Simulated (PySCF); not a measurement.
**What a change does: NMR shielding calculation on C6H6N**

System: C6H6N, charge −1, SMILES C=N[c-]1cccc1.
Method of run 1: GIAO BLYP/pcSseg-1 NMR shielding, non-relativistic, gas phase (PySCF 2.14.0).

The geometry comes from this level: GFN2-xTB. Text and figures count atoms from 1; the logs count them from 0 in places.

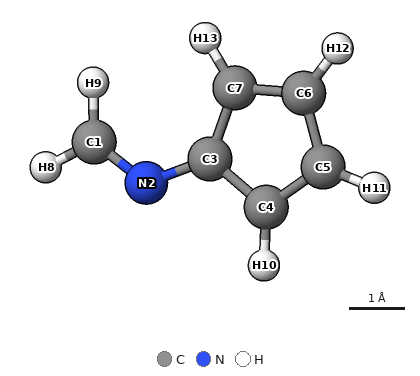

Figure 1. The structure (ball-and-stick view, seen at a tilt; atoms are numbered from 1 in the order of the input).

### Input file, run 1
```
{"job": {"kind": "nmr", "xc": "BLYP", "basis": "pcSseg-1", "pop": true}, "charge": -1, "multiplicity": 1}
C      2.573943    -0.017686    -0.122877
N      1.554159     0.739864    -0.230344
C      0.270180     0.326888    -0.083528
C     -0.824434     1.216750    -0.223533
C     -1.986042     0.507758    -0.016246
C     -1.643159    -0.832293     0.257419
C     -0.272217    -0.950861     0.217988
H      3.556686     0.424930    -0.260341
H      2.563740    -1.093328     0.097176
H     -0.741826     2.268751    -0.454485
H     -2.995617     0.900128    -0.052882
H     -2.348077    -1.630187     0.463515
H      0.288276    -1.860228     0.390411
```

The first line tells a small driver script what to run in PySCF; the rest is the geometry in Å.

Launched with:
```bash
OMP_NUM_THREADS=1 python <driver script> task.json out
```

Hardware: 1 CPU thread, shared host.

### Output (run 1)
```
coarse grid: 11304 points
cycle   1  E = -286.5607018009  dE =  1.070e+00  |g| = 8.049e-01  |ddm| = 3.585e+00
cycle   2  E = -285.9237151597  dE =  6.370e-01  |g| = 1.653e+00  |ddm| = 3.696e+00
cycle   3  E = -286.7064726022  dE = -7.828e-01  |g| = 4.047e-01  |ddm| = 2.885e+00
cycle   4  E = -286.7564354837  dE = -4.996e-02  |g| = 1.102e-01  |ddm| = 6.869e-01
cycle   5  E = -286.7590267332  dE = -2.591e-03  |g| = 6.623e-02  |ddm| = 1.576e-01
cycle   6  E = -286.7600162527  dE = -9.895e-04  |g| = 1.448e-02  |ddm| = 7.786e-02
cycle   7  E = -286.7600673561  dE = -5.110e-05  |g| = 6.424e-03  |ddm| = 2.044e-02
cycle   8  E = -286.7600771817  dE = -9.826e-06  |g| = 1.501e-03  |ddm| = 6.411e-03
final grid: 110472 points
cycle   9  E = -286.8270705124  dE = -2.932e-05  |g| = 1.045e-02  |ddm| = 4.549e-02
cycle  10  E = -286.8269696810  dE =  1.008e-04  |g| = 2.235e-02  |ddm| = 3.839e-02
cycle  11  E = -286.8270903795  dE = -1.207e-04  |g| = 5.497e-03  |ddm| = 2.771e-02
cycle  12  E = -286.8270985182  dE = -8.139e-06  |g| = 6.911e-04  |ddm| = 5.400e-03
cycle  13  E = -286.8270986334  dE = -1.151e-07  |g| = 3.457e-04  |ddm| = 1.299e-03
cycle  14  E = -286.8270986698  dE = -3.641e-08  |g| = 5.952e-05  |ddm| = 4.133e-04
cycle  15  E = -286.8270986705  dE = -7.167e-10  |g| = 2.889e-05  |ddm| = 8.986e-05
converged SCF energy = -286.8270986705

GIAO shielding tensors (ppm)
atom      isotropic    diamagn.    paramagn.     s11        s22        s33       span
  0 C       73.666     252.589    -178.924      0.979    107.535    112.483    111.504
  1 N     -121.999     328.295    -450.294   -460.614   -175.041    269.656    730.270
  2 C       36.592     250.751    -214.158     -4.440      7.736    106.480    110.921
  3 C       63.070     248.384    -185.315    -18.536     74.154    133.591    152.126
  4 C       73.628     250.888    -177.260     -9.470     81.993    148.361    157.831
  5 C       69.523     251.637    -182.114    -12.912     76.993    144.490    157.402
  6 C       92.080     252.778    -160.698     15.580     86.068    174.591    159.011
  7 H       26.462      30.187      -3.725     23.581     26.831     28.974      5.394
  8 H       24.714      32.789      -8.074     21.911     24.085     28.147      6.237
  9 H       26.270      32.648      -6.378     25.463     25.944     27.404      1.941
 10 H       26.558      32.225      -5.667     25.349     26.805     27.521      2.173
 11 H       26.326      32.522      -6.197     24.784     26.844     27.349      2.564
 12 H       25.830      34.138      -8.307     23.269     25.877     28.345      5.076
```

For run 2 the input was changed thus:
```diff
-"xc": "BLYP"
+"xc": "PBE0"
-"pop": true
```

Predict how the results change.

The total energies belong to different methods, so their difference says nothing on which is more stable or more accurate. The HOMO goes from 0.85 to −0.18 eV. The LUMO goes from 3.67 to 4.33 eV. Of all shieldings, the largest change is that of C3, by +11.8 ppm. The functional changes from BLYP to PBE0. Exact exchange removes part of the self-interaction error of semilocal functionals, which pushes filled and empty levels apart. The SCF takes 14 iterations against 15.

### Output (run 2)
```
coarse grid: 11304 points
cycle   1  E = -286.4363149567  dE =  1.289e+00  |g| = 6.135e-01  |ddm| = 3.506e+00
cycle   2  E = -286.3103314402  dE =  1.260e-01  |g| = 9.296e-01  |ddm| = 1.918e+00
cycle   3  E = -286.5470364134  dE = -2.367e-01  |g| = 1.685e-01  |ddm| = 1.178e+00
cycle   4  E = -286.5546528400  dE = -7.616e-03  |g| = 4.436e-02  |ddm| = 2.264e-01
cycle   5  E = -286.5551520069  dE = -4.992e-04  |g| = 1.336e-02  |ddm| = 5.293e-02
cycle   6  E = -286.5551892027  dE = -3.720e-05  |g| = 5.138e-03  |ddm| = 1.817e-02
cycle   7  E = -286.5551958530  dE = -6.650e-06  |g| = 6.450e-04  |ddm| = 5.364e-03
final grid: 110472 points
cycle   8  E = -286.5956784131  dE = -2.855e-05  |g| = 7.152e-03  |ddm| = 3.649e-02
cycle   9  E = -286.5956734451  dE =  4.968e-06  |g| = 8.461e-03  |ddm| = 1.727e-02
cycle  10  E = -286.5956915549  dE = -1.811e-05  |g| = 1.689e-03  |ddm| = 9.570e-03
cycle  11  E = -286.5956923182  dE = -7.633e-07  |g| = 2.523e-04  |ddm| = 1.713e-03
cycle  12  E = -286.5956923334  dE = -1.527e-08  |g| = 6.555e-05  |ddm| = 2.691e-04
cycle  13  E = -286.5956923341  dE = -7.227e-10  |g| = 3.606e-05  |ddm| = 1.120e-04
cycle  14  E = -286.5956923345  dE = -3.150e-10  |g| = 6.642e-06  |ddm| = 4.148e-05
converged SCF energy = -286.5956923345

GIAO shielding tensors (ppm)
atom      isotropic    diamagn.    paramagn.     s11        s22        s33       span
  0 C       76.551     253.506    -176.955     -4.863    109.895    124.623    129.486
  1 N     -130.019     327.443    -457.462   -491.866   -181.424    283.235    775.101
  2 C       48.439     250.245    -201.805      8.106     19.686    117.526    109.419
  3 C       70.817     249.164    -178.347    -11.183     77.331    146.302    157.486
  4 C       81.597     252.912    -171.314     -1.523     86.733    159.582    161.105
  5 C       78.202     253.186    -174.984     -4.328     82.476    156.458    160.787
  6 C       97.649     253.327    -155.678     22.009     90.320    180.618    158.609
  7 H       26.166      29.988      -3.822     23.435     26.397     28.664      5.229
  8 H       24.621      32.434      -7.813     21.771     23.806     28.287      6.516
  9 H       25.906      32.249      -6.343     24.954     25.528     27.238      2.284
 10 H       26.326      32.117      -5.791     24.651     26.465     27.862      3.211
 11 H       26.140      32.318      -6.178     24.165     26.519     27.735      3.571
 12 H       25.636      33.613      -7.977     22.726     25.851     28.331      5.605
```

### The two runs side by side

```tsv
quantity	run 1	run 2
outcome	converged	converged
total energy (hartree)	−286.827099	−286.595692
HOMO (eV)	0.85	−0.18
LUMO (eV)	3.67	4.33
shielding of C1 (ppm)	73.7	76.6
shielding of N2 (ppm)	−122.0	−130.0
shielding of C3 (ppm)	36.6	48.4
shielding of C4 (ppm)	63.1	70.8
shielding of C5 (ppm)	73.6	81.6
shielding of C6 (ppm)	69.5	78.2
shielding of C7 (ppm)	92.1	97.6
SCF iterations	15	14
basis functions	149	149
wall time (shared host)	35 s	36 s
```

For run 1: The highest filled orbital lies above zero: either the extra electron isn't bound at this level, or the self-interaction error of the functional lifts the level.

Hardware for the timed runs behind this: one thread of AMD EPYC 7R43. The machines were shared with other jobs.
